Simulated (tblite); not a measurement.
# C$_{2}$H$_{10}$OSi$_{2}$: geometry relaxation (part 1 of 2)

The run: geometry relaxation of C$_{2}$H$_{10}$OSi$_{2}$, SMILES CC([SiH3])O[SiH3]. Method and program: GFN2-xTB geometry optimisation, gas phase (tblite 0.8.0).

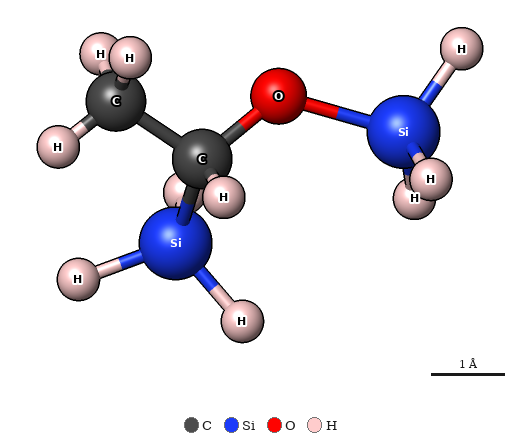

Figure 1. The structure as given in the input (ball-and-stick view, seen at a tilt).

### Input
```
{"job": {"kind": "relax", "xc": "GFN2-xTB", "basis": "xTB"}, "charge": 0, "multiplicity": 1}
C     -0.934697     0.537006    -1.478636
Si    -2.445937     0.206715    -0.508975
O      0.017539    -0.470206    -1.253016
Si     0.938088    -0.679034     0.264918
C     -1.260943     0.574200    -2.895874
H     -0.516921     1.437811    -1.188813
H     -3.558017     0.879889    -1.097526
H     -2.707017    -1.213817    -0.502142
H     -2.256523     0.657553     0.813419
H      1.920529    -1.670506     0.084800
H      1.549867     0.565539     0.578382
H      0.058181    -1.039641     1.321496
H     -2.023977     1.235275    -3.048753
H     -1.546050    -0.405151    -3.213332
H     -0.403953     0.849265    -3.434172
```

The first line tells a small driver script what to run in tblite; the rest is the geometry in Å.

Run on 1 CPU thread, shared host.

Command:
```bash
OMP_NUM_THREADS=1 python <driver script> task.json out
```

### Log
```
step      E/eV     max force
  0    -460.40439    3.565
  1    -460.98241    1.930
  2    -461.14817    1.805
  3    -461.19583    0.457
  4    -461.22682    0.415
  5    -461.25563    0.434
  6    -461.26834    0.289
  7    -461.28112    0.282
  8    -461.29095    0.238
  9    -461.30098    0.276
 10    -461.30890    0.238
 11    -461.31581    0.194
 12    -461.32146    0.177
 13    -461.32562    0.181
 14    -461.32931    0.163
 15    -461.33322    0.218
 16    -461.33686    0.201
 17    -461.33960    0.121
 18    -461.34142    0.114
 19    -461.34286    0.121
 20    -461.34455    0.129
 21    -461.34658    0.117
 22    -461.34848    0.101
 23    -461.34987    0.080
 24    -461.35089    0.069
 25    -461.35183    0.083
 26    -461.35284    0.073
 27    -461.35373    0.060
 28    -461.35438    0.061
 29    -461.35486    0.052
 30    -461.35527    0.057
 31    -461.35565    0.047
 32    -461.35598    0.042
 33    -461.35626    0.040
 34    -461.35654    0.036
 35    -461.35682    0.037
 36    -461.35708    0.037
 37    -461.35727    0.032
 38    -461.35743    0.036
 39    -461.35761    0.039
 40    -461.35779    0.031
 41    -461.35796    0.031
 42    -461.35813    0.036
 43    -461.35834    0.046
 44    -461.35864    0.055
 45    -461.35896    0.047
 46    -461.35921    0.044
 47    -461.35938    0.041
 48    -461.35956    0.039
 49    -461.35981    0.048
 50    -461.36011    0.046
 51    -461.36038    0.047
 52    -461.36059    0.035
 53    -461.36076    0.036
 54    -461.36091    0.030
 55    -461.36104    0.031
 56    -461.36119    0.033
 57    -461.36142    0.040
 58    -461.36177    0.058
 59    -461.36214    0.049
 60    -461.36241    0.040
 61    -461.36259    0.038
 62    -461.36281    0.040
 63    -461.36320    0.069
 64    -461.36377    0.083
 65    -461.36431    0.060
 66    -461.36468    0.051
 67    -461.36498    0.058
 68    -461.36540    0.071
 69    -461.36611    0.084
 70    -461.36692    0.065
 71    -461.36722    0.069
 72    -461.36763    0.058
 73    -461.36785    0.043
 74    -461.36801    0.032
 75    -461.36833    0.029
 76    -461.36850    0.028
 77    -461.36861    0.029
 78    -461.36868    0.024
 79    -461.36883    0.023
 80    -461.36898    0.025
 81    -461.36913    0.027
 82    -461.36925    0.029
 83    -461.36936    0.027
 84    -461.36948    0.027
 85    -461.36962    0.035
 86    -461.36976    0.032
 87    -461.36989    0.027
 88    -461.37002    0.027
 89    -461.37017    0.030
 90    -461.37033    0.032
 91    -461.37048    0.033
 92    -461.37061    0.033
 93    -461.37075    0.040
 94    -461.37099    0.056
 95    -461.37136    0.071
 96    -461.37177    0.066
 97    -461.37206    0.058
 98    -461.37230    0.035
 99    -461.37244    0.032
100    -461.37273    0.047
101    -461.37299    0.059
102    -461.37335    0.061
103    -461.37371    0.054
104    -461.37413    0.054
105    -461.37452    0.050
106    -461.37468    0.055
107    -461.37489    0.050
108    -461.37506    0.029
109    -461.37524    0.023
110    -461.37543    0.026
111    -461.37559    0.026
112    -461.37568    0.021
113    -461.37573    0.017
114    -461.37577    0.017
115    -461.37582    0.018
116    -461.37587    0.018
117    -461.37591    0.019
118    -461.37596    0.015
119    -461.37600    0.015
120    -461.37606    0.014
121    -461.37610    0.020
122    -461.37615    0.021
123    -461.37621    0.021
124    -461.37629    0.024
125    -461.37640    0.027
126    -461.37654    0.032
127    -461.37668    0.033
128    -461.37683    0.029
129    -461.37700    0.038
130    -461.37714    0.029
131    -461.37724    0.026
132    -461.37735    0.023
133    -461.37749    0.029
134    -461.37771    0.049
135    -461.37801    0.059
136    -461.37827    0.041
137    -461.37842    0.030
138    -461.37852    0.027
139    -461.37863    0.033
140    -461.37880    0.040
141    -461.37914    0.044
142    -461.37958    0.059
143    -461.37994    0.050
144    -461.38004    0.073
145    -461.38033    0.052
146    -461.38047    0.031
147    -461.38073    0.025
148    -461.38091    0.032
149    -461.38110    0.036
150    -461.38128    0.034
151    -461.38152    0.033
152    -461.38188    0.053
153    -461.38200    0.115
154    -461.38261    0.057
155    -461.38297    0.053
156    -461.38346    0.096
157    -461.38380    0.040
158    -461.38407    0.056
159    -461.38402    0.143
160    -461.38484    0.039
161    -461.38524    0.050
162    -461.38560    0.169
163    -461.38670    0.042
164    -461.38744    0.046
165    -461.38805    0.175
166    -461.38916    0.049
167    -461.38995    0.053
168    -461.39074    0.182
169    -461.39225    0.061
170    -461.39374    0.062
171    -461.39570    0.175
172    -461.39782    0.063
173    -461.39971    0.096
174    -461.40056    0.075
175    -461.40165    0.138
176    -461.40344    0.073
177    -461.40114    0.281
178    -461.40505    0.067
179    -461.40566    0.044
180    -461.40609    0.109
181    -461.40700    0.070
182    -461.40754    0.065
183    -461.40950    0.098
184    -461.41017    0.073
185    -461.41087    0.068
186    -461.41151    0.056
187    -461.41213    0.084
188    -461.41292    0.069
189    -461.41345    0.059
190    -461.40993    0.239
191    -461.41403    0.046
192    -461.41425    0.036
193    -461.41480    0.063
194    -461.41498    0.038
195    -461.41521    0.026
196    -461.41548    0.029
197    -461.41569    0.051
198    -461.41583    0.047
199    -461.41604    0.033
200    -461.41610    0.033
201    -461.41610    0.033
202    -461.41686    0.013
203    -461.41695    0.011
204    -461.41704    0.014
205    -461.41707    0.008
206    -461.41707    0.004
```

### Trajectory as extended XYZ (Å, eV, eV/Å), 27 frames, from step=0 to step=206
```
15
Properties=species:S:1:pos:R:3:forces:R:3 step=0 energy=-460.40439
C    -0.9347    0.5370   -1.4786    0.6660  -1.3070   0.9000
Si   -2.4459    0.2067   -0.5090   -1.4570  -0.9330   0.6850
O     0.0175   -0.4702   -1.2530    2.2450  -1.1060   2.5390
Si    0.9381   -0.6790    0.2649   -1.9570   0.7230  -2.7790
C    -1.2609    0.5742   -2.8959    0.8290  -1.3660  -0.8600
H    -0.5169    1.4378   -1.1888    1.0070   2.1900   0.6130
H    -3.5580    0.8799   -1.0975   -0.6390   0.4480  -0.3280
H    -2.7070   -1.2138   -0.5021   -0.0660  -0.3870  -0.0360
H    -2.2565    0.6576    0.8134    0.1320   0.4100   1.2120
H     1.9205   -1.6705    0.0848    0.6130  -0.8090  -0.5420
H     1.5499    0.5655    0.5784    0.3570   0.8900   0.1340
H     0.0582   -1.0396    1.3215   -0.6790  -0.2320   0.6220
H    -2.0240    1.2353   -3.0488   -1.9150   1.7140  -0.6910
H    -1.5460   -0.4052   -3.2133   -0.3180  -0.6910  -0.3640
H    -0.4040    0.8493   -3.4342    1.1830   0.4550  -1.1060
15
Properties=species:S:1:pos:R:3:forces:R:3 step=8 energy=-461.29095
C    -0.8981    0.5141   -1.4328    0.0720  -0.0840   0.0310
Si   -2.5090    0.1698   -0.4313    0.1190   0.0320  -0.0370
O     0.0968   -0.4660   -1.1476   -0.1710   0.0290  -0.1620
Si    0.9112   -0.6489    0.2327    0.0620   0.0070   0.0850
C    -1.2112    0.5430   -2.9263    0.0370  -0.0530   0.0020
H    -0.4680    1.4867   -1.1526   -0.1200   0.0340  -0.0080
H    -3.5960    0.9068   -1.1016    0.1050  -0.0830   0.1480
H    -2.7422   -1.2795   -0.4932   -0.0320   0.1750   0.0800
H    -2.2830    0.6820    0.9293   -0.1280  -0.1160  -0.1160
H     1.8905   -1.6950   -0.0361   -0.1280   0.0630  -0.1760
H     1.5550    0.6234    0.5772    0.0220   0.0100   0.0750
H     0.0103   -1.0402    1.3263    0.0270   0.0300   0.0060
H    -2.0132    1.2502   -3.0990   -0.0920   0.1520  -0.0360
H    -1.5498   -0.4294   -3.2689    0.0610  -0.1280   0.0270
H    -0.3633    0.8478   -3.5342    0.1650  -0.0690   0.0820
15
Properties=species:S:1:pos:R:3:forces:R:3 step=16 energy=-461.33686
C    -0.9016    0.5171   -1.4371   -0.1050  -0.0160   0.1220
Si   -2.4990    0.1679   -0.4209   -0.0700   0.0060   0.0370
O     0.0961   -0.4492   -1.1561   -0.1040   0.1710  -0.0050
Si    0.9072   -0.6246    0.2261    0.0420  -0.0350   0.0080
C    -1.1855    0.5277   -2.9348    0.0230  -0.0220   0.0650
H    -0.5046    1.5060   -1.1562   -0.0150  -0.0460  -0.0170
H    -3.5929    0.9122   -1.0550    0.0390  -0.0120   0.0160
H    -2.7739   -1.2701   -0.4476    0.0240   0.0690  -0.0080
H    -2.3399    0.6446    0.9597    0.0280  -0.0440  -0.1100
H     1.8203   -1.6750   -0.1819    0.0590  -0.0320  -0.0020
H     1.5630    0.6301    0.6154    0.0200  -0.0200  -0.0040
H     0.0219   -1.0177    1.3302    0.0230  -0.0050   0.0010
H    -1.9684    1.2517   -3.1394   -0.0090   0.0320  -0.0900
H    -1.5169   -0.4543   -3.2618    0.0070  -0.0220  -0.0050
H    -0.2956    0.7984   -3.4988    0.0390  -0.0240  -0.0070
15
Properties=species:S:1:pos:R:3:forces:R:3 step=24 energy=-461.35089
C    -0.9387    0.5394   -1.4258   -0.0100  -0.0210   0.0420
Si   -2.5305    0.1712   -0.4179   -0.0040   0.0100   0.0150
O     0.0714   -0.4067   -1.1316   -0.0220   0.0190  -0.0500
Si    0.9218   -0.6281    0.2177   -0.0240   0.0280  -0.0010
C    -1.1800    0.5192   -2.9327    0.0520  -0.0090   0.0340
H    -0.5550    1.5341   -1.1504   -0.0320  -0.0080  -0.0200
H    -3.6117    0.9327   -1.0476   -0.0130  -0.0240   0.0260
H    -2.7834   -1.2687   -0.4416   -0.0250   0.0360  -0.0410
H    -2.3344    0.6228    0.9617   -0.0150   0.0040  -0.0280
H     1.8232   -1.6755   -0.2377   -0.0170   0.0330   0.0200
H     1.5915    0.6114    0.6275    0.0600  -0.0010  -0.0100
H     0.0517   -1.0226    1.3320    0.0280  -0.0570   0.0250
H    -1.9369    1.2502   -3.2079    0.0170  -0.0290   0.0240
H    -1.5033   -0.4702   -3.2489   -0.0240   0.0180   0.0210
H    -0.2556    0.7557   -3.4551    0.0280   0.0020  -0.0580
15
Properties=species:S:1:pos:R:3:forces:R:3 step=32 energy=-461.35598
C    -0.9527    0.5486   -1.4230    0.0140   0.0000   0.0270
Si   -2.5471    0.1758   -0.4193    0.0150   0.0050  -0.0200
O     0.0634   -0.3844   -1.1163   -0.0140  -0.0100  -0.0140
Si    0.9261   -0.6192    0.2212    0.0120  -0.0040  -0.0080
C    -1.1692    0.5123   -2.9333    0.0000  -0.0040   0.0370
H    -0.5860    1.5495   -1.1490    0.0070   0.0120  -0.0210
H    -3.6371    0.9352   -1.0331   -0.0110   0.0080   0.0040
H    -2.8073   -1.2606   -0.4660   -0.0160   0.0020  -0.0170
H    -2.3400    0.6208    0.9605   -0.0160  -0.0110  -0.0190
H     1.8186   -1.6614   -0.2546    0.0270  -0.0280  -0.0170
H     1.6314    0.6008    0.6250    0.0080   0.0280   0.0230
H     0.0839   -1.0519    1.3417    0.0040   0.0070   0.0300
H    -1.9150    1.2473   -3.2257    0.0020  -0.0140   0.0000
H    -1.5032   -0.4778   -3.2352   -0.0100   0.0170  -0.0110
H    -0.2355    0.7299   -3.4512   -0.0220  -0.0090   0.0070
15
Properties=species:S:1:pos:R:3:forces:R:3 step=40 energy=-461.35779
C    -0.9519    0.5516   -1.4180   -0.0040  -0.0060   0.0000
Si   -2.5564    0.1791   -0.4286    0.0230   0.0090  -0.0060
O     0.0626   -0.3813   -1.1033   -0.0250   0.0110  -0.0130
Si    0.9406   -0.6190    0.2245   -0.0170   0.0090  -0.0180
C    -1.1689    0.5073   -2.9282   -0.0070  -0.0020   0.0110
H    -0.5849    1.5564   -1.1561   -0.0030  -0.0260   0.0170
H    -3.6516    0.9429   -1.0277    0.0110   0.0190  -0.0200
H    -2.8288   -1.2542   -0.4943   -0.0010  -0.0050  -0.0120
H    -2.3546    0.6132    0.9537   -0.0050  -0.0130   0.0160
H     1.8269   -1.6616   -0.2666    0.0130   0.0010  -0.0020
H     1.6445    0.6016    0.6328    0.0120   0.0120   0.0000
H     0.1117   -1.0535    1.3546    0.0000  -0.0010   0.0190
H    -1.9106    1.2450   -3.2237    0.0090   0.0110   0.0030
H    -1.5142   -0.4788   -3.2298    0.0110  -0.0080   0.0060
H    -0.2342    0.7163   -3.4475   -0.0180  -0.0110  -0.0010
15
Properties=species:S:1:pos:R:3:forces:R:3 step=48 energy=-461.35956
C    -0.9537    0.5484   -1.4107    0.0090  -0.0060  -0.0010
Si   -2.5679    0.1843   -0.4349    0.0340  -0.0010  -0.0200
O     0.0541   -0.3910   -1.0929   -0.0150   0.0270   0.0160
Si    0.9519   -0.6137    0.2248   -0.0070   0.0020  -0.0070
C    -1.1736    0.5012   -2.9210    0.0100   0.0020   0.0110
H    -0.5811    1.5499   -1.1455   -0.0040  -0.0190  -0.0100
H    -3.6411    0.9723   -1.0436    0.0050   0.0180   0.0070
H    -2.8509   -1.2441   -0.5397   -0.0160  -0.0170   0.0040
H    -2.3781    0.5856    0.9593   -0.0060  -0.0110  -0.0030
H     1.8405   -1.6490   -0.2781    0.0060  -0.0020   0.0060
H     1.6579    0.6072    0.6319   -0.0020   0.0150  -0.0330
H     0.1476   -1.0466    1.3739   -0.0120  -0.0080  -0.0040
H    -1.9065    1.2479   -3.2168   -0.0010  -0.0160   0.0020
H    -1.5276   -0.4841   -3.2161   -0.0120   0.0130   0.0050
H    -0.2412    0.6965   -3.4490    0.0130   0.0020   0.0250
15
Properties=species:S:1:pos:R:3:forces:R:3 step=56 energy=-461.36119
C    -0.9561    0.5453   -1.4022    0.0120  -0.0180   0.0090
Si   -2.5783    0.1827   -0.4435    0.0120   0.0070   0.0000
O     0.0456   -0.3977   -1.0798    0.0010  -0.0050   0.0060
Si    0.9627   -0.6070    0.2264    0.0040  -0.0010  -0.0130
C    -1.1733    0.4940   -2.9121    0.0020   0.0140   0.0160
H    -0.5793    1.5454   -1.1384   -0.0170  -0.0180  -0.0040
H    -3.6215    1.0126   -1.0488   -0.0180   0.0010   0.0140
H    -2.8848   -1.2391   -0.5797   -0.0150   0.0050  -0.0050
H    -2.4029    0.5473    0.9618    0.0070  -0.0060   0.0100
H     1.8550   -1.6376   -0.2834   -0.0090   0.0060   0.0180
H     1.6670    0.6258    0.6022   -0.0180  -0.0080  -0.0060
H     0.1734   -1.0443    1.3861    0.0160   0.0190  -0.0190
H    -1.8988    1.2469   -3.2099    0.0120   0.0010  -0.0140
H    -1.5429   -0.4874   -3.2021    0.0270   0.0170  -0.0090
H    -0.2355    0.6780   -3.4347   -0.0150  -0.0140  -0.0030
15
Properties=species:S:1:pos:R:3:forces:R:3 step=64 energy=-461.36377
C    -0.9645    0.5264   -1.3881   -0.0110   0.0160  -0.0350
Si   -2.6007    0.1838   -0.4516   -0.0780  -0.0260   0.0060
O     0.0264   -0.4249   -1.0649    0.0190  -0.0570   0.0170
Si    0.9859   -0.5910    0.2162    0.0230  -0.0130   0.0250
C    -1.1656    0.4844   -2.8996   -0.0030  -0.0080  -0.0420
H    -0.5861    1.5213   -1.1142    0.0190   0.0340  -0.0030
H    -3.6108    1.0813   -1.0197    0.0140   0.0000   0.0200
H    -2.9763   -1.2124   -0.6632    0.0050  -0.0020   0.0000
H    -2.4320    0.4651    0.9731    0.0290  -0.0010   0.0050
H     1.8852   -1.6261   -0.2740   -0.0260   0.0340  -0.0080
H     1.6693    0.6669    0.5431    0.0000  -0.0110  -0.0100
H     0.2356   -1.0136    1.4042   -0.0090   0.0140   0.0170
H    -1.8699    1.2516   -3.2121    0.0230   0.0010   0.0110
H    -1.5496   -0.4886   -3.1968   -0.0070  -0.0110  -0.0050
H    -0.2167    0.6407   -3.4106    0.0030   0.0300   0.0010
15
Properties=species:S:1:pos:R:3:forces:R:3 step=72 energy=-461.36763
C    -0.9850    0.4893   -1.3795   -0.0030   0.0200  -0.0080
Si   -2.6381    0.1706   -0.4611   -0.0310  -0.0030   0.0050
O    -0.0244   -0.4880   -1.0299    0.0140   0.0010   0.0150
Si    0.9983   -0.5667    0.2132   -0.0140   0.0000  -0.0050
C    -1.1445    0.4698   -2.8965    0.0050   0.0100  -0.0130
H    -0.5907    1.4738   -1.0898    0.0000   0.0250   0.0100
H    -3.5932    1.1765   -0.9351    0.0100  -0.0160  -0.0010
H    -3.1076   -1.1812   -0.7659    0.0270   0.0350   0.0000
H    -2.4264    0.3371    0.9775    0.0120  -0.0200  -0.0190
H     1.9095   -1.5920   -0.2718   -0.0260  -0.0100   0.0100
H     1.6670    0.7203    0.4439   -0.0110  -0.0060  -0.0100
H     0.3031   -0.9381    1.4522    0.0200   0.0080  -0.0080
H    -1.8137    1.2631   -3.2204   -0.0390  -0.0140   0.0410
H    -1.5456   -0.4886   -3.2179    0.0180   0.0100  -0.0190
H    -0.1786    0.6190   -3.3771    0.0190  -0.0380   0.0040
15
Properties=species:S:1:pos:R:3:forces:R:3 step=80 energy=-461.36898
C    -0.9903    0.4864   -1.3771   -0.0040   0.0010   0.0100
Si   -2.6477    0.1713   -0.4654    0.0170  -0.0180   0.0060
O    -0.0394   -0.4968   -1.0172    0.0010   0.0080  -0.0030
Si    0.9994   -0.5601    0.2126   -0.0210  -0.0090   0.0040
C    -1.1384    0.4660   -2.8946   -0.0010   0.0080   0.0020
H    -0.5955    1.4712   -1.0855    0.0030  -0.0100  -0.0010
H    -3.5906    1.1974   -0.9166   -0.0040  -0.0060   0.0030
H    -3.1281   -1.1698   -0.7947    0.0100   0.0190  -0.0090
H    -2.4164    0.2968    0.9736   -0.0090  -0.0030  -0.0060
H     1.9017   -1.5940   -0.2677   -0.0060  -0.0200   0.0010
H     1.6639    0.7321    0.4131    0.0130   0.0150   0.0000
H     0.3255   -0.9178    1.4664    0.0080   0.0100   0.0020
H    -1.8071    1.2616   -3.2122   -0.0160   0.0010  -0.0190
H    -1.5390   -0.4893   -3.2259    0.0040   0.0030   0.0160
H    -0.1678    0.6099   -3.3671    0.0040   0.0040  -0.0080
```

The GFN2-xTB geometry optimisation behind this (15 atoms in its input) needed 4.5 s on one thread of Intel Xeon Platinum 8488C. The machine was shared with other jobs.
